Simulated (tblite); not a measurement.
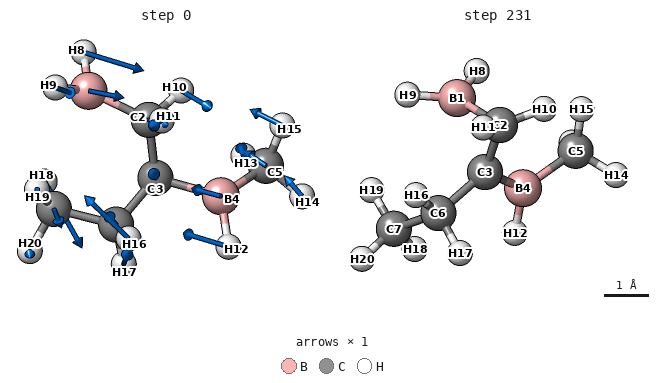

The structure of C$_{5}$H$_{13}$B$_{2}$ (multiplicity 2) before (left) and after (right) a relaxation, at one scale. The blue arrows give the displacements, at their true length.

A ball-and-stick model, seen at a tilt.

All numbers below come from tblite 0.8.0, GFN2-xTB geometry optimisation, gas phase. 

Q: Describe what moved and what it gained.

A: Over 231 geometry steps the energy falls by 2.169 eV. H12 moves most after the best rigid fit: 1.91 Å. By element the largest moves are H 1.91 Å, B 1.07 Å, C 1.04 Å. Some distances before and after: B1–C3 2.596 → 1.838 Å, B1–C2 1.545 → 1.627 Å, C3–B4 1.590 → 1.541 Å, C2–C3 1.499 → 1.455 Å. Bond angles that change, for instance: B1–C2–C3 117.0° → 73.0°, C2–C3–B4 105.4° → 122.3°, B4–C3–C6 109.3° → 119.8°. Among other motions, torsion angles change about C6–C7 by about 30°. The run took 1.6 s on 1 thread of AMD EPYC 7B13, with other jobs on the host.
